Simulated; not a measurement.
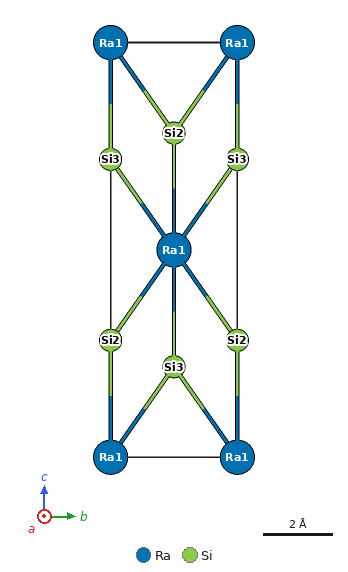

A crystal of RaSi$_{2}$ (built on the MoSi2 type) (coarse preliminary run), before the relaxation. Style: ball-and-stick. Shown: the conventional cell (2 times the calculation's cell), along the a axis. Lengths and directions refer to the drawn axes.

Case: volume 27.501 Å^3/atom.

These are results of an electronic-structure code, DFT PBEsol, scalar-relativistic, plane waves, PAW, not measurements.

The input:
```yaml
crystal:
  lattice:
    - [-1.847380388, 1.847380388, 6.0436645148]
    - [1.847380388, -1.847380388, 6.0436645148]
    - [1.847380388, 1.847380388, -6.0436645148]
  atoms:
    - { symbol: Ra, position: [0.0, 0.0, 0.0] }
    - { symbol: Si, position: [0.2818090394, 0.2818090394, 0.0] }
    - { symbol: Si, position: [0.7181909606, 0.7181909606, 0.0] }
basis:
  ecutwfc: 600
  ecutrho_ratio: 5
kpoints:
  mp_grid: { grid: [6, 6, 6] }
hamiltonian:
  xc: pbesol
scf:
  occupations: { method: gaussian, width: 0.05 }
output:
  forces: true
  stress: true
  eigenvalues: true
relax:
  f_tol: 0.04
  max_steps: 40
  cell: { stress_tol: 0.4, fix: [volume] }
```

Launched with:
```bash
dft run input.yaml --threads 4 --pin off --max-ram 4096MiB --backend cpu --events-out ev --progress --plain --runs-dir out
```

What does the optimiser find from here?

Answer. The energy falls by 0.8 meV per atom in 2 accepted moves (3 points after the start). The largest force component goes from 0.12 to 0.027 eV/Å. Pressure: −4.93 GPa at the start and −5.03 GPa at the end. The SCF was repeated once at an unchanged geometry on a basis and grid sized afresh for the cell, which shifted the energy by less than 0.05 meV per atom at most. The largest moves relative to the cell, 0.018 Å, are those of Si2 and Si3. Si2 goes along +c. Ra stays in place. The drawn cell changes at constant volume: a = b 3.695 → 3.686 Å (−0.2 %), c 12.087 → 12.147 Å (+0.5 %). Near-neighbour distances that change, for instance: Ra1–Si2 3.406 → 3.442 Å, Ra1–Si2 (another image) 3.712 → 3.704 Å. The space group stays I4/mmm (No. 139). Cost: 11 s on 4 threads of Arm Neoverse N1, on a shared host, peak memory 0.59 GiB.

The structure at the end:

```
Ra Si
1.0
    -1.84284    1.84284    6.07351
     1.84284   -1.84284    6.07351
     1.84284    1.84284   -6.07351
Ra Si
1 2
Direct
  0.00000 0.00000 0.00000
  0.28332 0.28332 0.00000
  0.71668 0.71668 0.00000
```
